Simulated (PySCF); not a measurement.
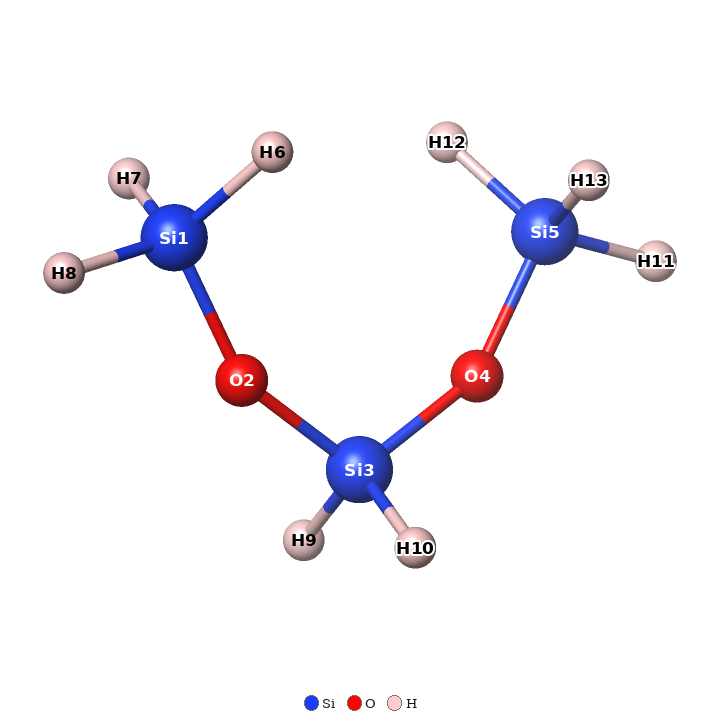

Computed geometry: GFN2-xTB optimisation. No frequency run is at hand to confirm it as a minimum. Electric field gradients from the ground-state density, B3LYP/pcJ-1 (PySCF 2.14.0), non-relativistic apart from any core potentials.

Give the largest field-gradient component, the quadrupole coupling constant and the asymmetry for 17O at O2 (Q = −25.6 mb).

```
atom  V_zz (a.u.)  e²qQ/h (MHz)     η
  O2        1.029         −6.19  0.22
```

The geometry is semi-empirical. Around Si such bond lengths and angles can be off by a tenth of an ångström or more and by several degrees, and values that hang on the shape move with them.

Time and hardware: the B3LYP/pcJ-1 indirect spin-spin coupling run behind this (13 atoms in its input) took 49 s on one thread (processor not recorded).
